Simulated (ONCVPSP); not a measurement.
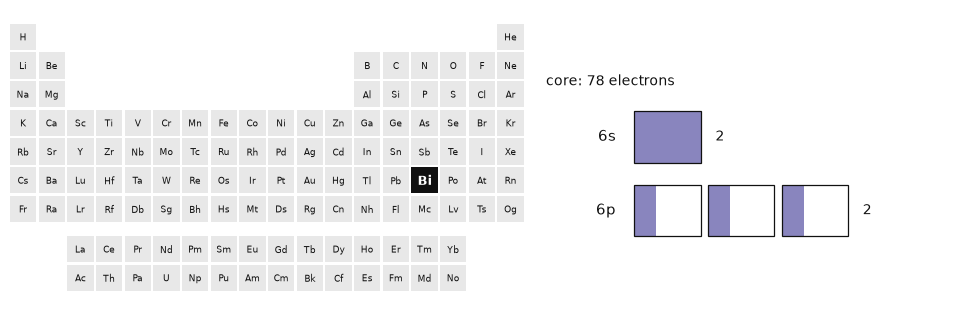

Figure 1. Left, the place of bismuth in the periodic table; right, the valence shells of the reference configuration: a box for each of the 2l + 1 orbitals, shaded by the share of the shell that is filled, with the electron count at the right.

# Pseudopotential generation for Bi

- system: bismuth (Bi, Z = 83), core [Xe] 4f14 5d10, reference valence 6s2 6p2 (an ion of charge +1), valence charge 5.
- method: ONCV potential, PBE, fully relativistic, made with ONCVPSP 4.0.1

Input file:
```
# ATOM AND REFERENCE CONFIGURATION
# atsym  z   nc   nv     iexc    psfile
  Bi 83.00   13    2        4      upf
#
#   n    l    f
    1    0    2.00
    2    0    2.00
    2    1    6.00
    3    0    2.00
    3    1    6.00
    3    2   10.00
    4    0    2.00
    4    1    6.00
    4    2   10.00
    4    3   14.00
    5    0    2.00
    5    1    6.00
    5    2   10.00
    6    0    2.00
    6    1    2.00
#
# PSEUDOPOTENTIAL AND OPTIMIZATION
# lmax
    1
#
#   l,   rc,      ep,       ncon, nbas, qcut
    0    0.85    0.00    3    7    8.70
    1    2.05    0.00    3    6    4.80
#
# LOCAL POTENTIAL
# lloc, lpopt,  rc(5),   dvloc0
    4    1    0.60    3.00
#
# VANDERBILT-KLEINMAN-BYLANDER PROJECTORs
# l, nproj, debl
    0    2    3.70
    1    2    2.70
#
# MODEL CORE CHARGE
# icmod, fcfact, rcfact
    1    0.60    0.00
#
# LOG DERIVATIVE ANALYSIS
# epsh1, epsh2, depsh
   -2.00    5.00    0.02
#
# OUTPUT GRID
# rlmax, drl
    6.00    0.01
#
# TEST CONFIGURATIONS
# ncnf
    4
# nvcnf
#   n    l    f
    2
    6    0    2.00
    6    1    3.00
#
    2
    6    0    2.00
    6    1    1.00
#
    2
    6    0    2.00
    6    1    0.00
#
    2
    6    0    1.00
    6    1    4.00
#
```

Command:
```bash
oncvpspr.x < Bi.dat > Bi.out
```

Output (extracts):
```
ONCVPSP  (Optimized Norm-Conservinng Vanderbilt PSeudopotential)
relativistic version 4.0.1

#   n    l    f        energy (Ha)
    1    0    2.00    -3.3269397D+03
    2    0    2.00    -5.9744705D+02
    2    1    6.00    -4.8866782D+02    -5.7393378D+02
    3    0    2.00    -1.4441973D+02
    3    1    6.00    -1.1472502D+02    -1.3381691D+02
    3    2   10.00    -9.3349534D+01    -9.7395796D+01
    4    0    2.00    -3.3375379D+01
    4    1    6.00    -2.4063154D+01    -2.8767987D+01
    4    2   10.00    -1.5704785D+01    -1.6582649D+01
    4    3   14.00    -5.7966575D+00    -5.9984049D+00
    5    0    2.00    -6.0777077D+00
    5    1    6.00    -3.5765024D+00    -4.4821557D+00
    5    2   10.00    -1.2449916D+00    -1.3554585D+00
    6    0    2.00    -8.0998988D-01
    6    1    2.00    -3.9778720D-01    -4.8257537D-01

Reference configufation results
  iterations    19
  all-electron total energy (Ha)   -2.15811648D+04

Begin loop to  construct optimized pseudo wave functions
and semi-local pseudopoentials for all angular momenta

   Wellstate for l =  0  n =  8 kap= -1
     eigenvalue =   2.8900
     asymptotic potential =   3.3900
     half-point radius =  2.8843

Calculating optimized projector #   1

 for l=   0

    Fraction of norm inside rc  0.055827
    Optimizing pswf for qcut=   8.68 a_B^-1,  ecut=  37.65 Ha
    Residual kinetic energy error=  2.66D-03 Ha
 ERROR pspot:  first pseudo wave function has node,          program will stop
 ERROR pspot: try changing psp parameters for this l
```

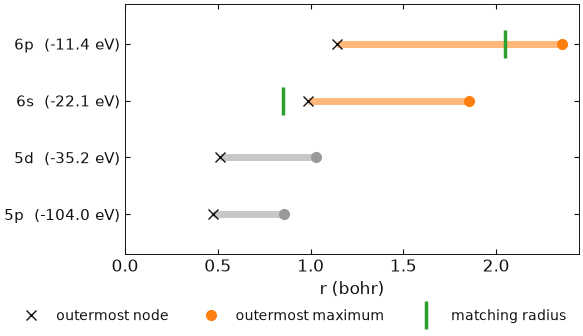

Figure 2. Outer shells of the all-electron reference atom: each bar runs from the outermost node (or the nucleus) to the outermost maximum of u(r); the tick is the radius chosen for the pseudo-wave. Shells without a tick have no pseudo-wave of their own. Levels, nodes and maxima are from ld1.x, scalar-relativistic.

- Radii against the shells: 6s: 0.85 bohr, inside the outermost node; 6p: 2.05 bohr, between node and maximum.

Outcome:

```
quantity                      value
 outcome        ended with an error
hardware  1 CPU thread, shared host
```

What went wrong:

The generator stopped with the message “ERROR pspot: first pseudo wave function has node, program will stop”. In words: the optimised pseudo-wave of the first projector has a node, so the radial equation cannot be inverted for a potential. The 6s radius (0.850 bohr) lies inside the outermost all-electron node (0.984 bohr). It was at work on the s channel when it stopped.

Cost: the ONCVPSP run behind this lasted 0.26 s of wall time on one thread (processor not recorded).
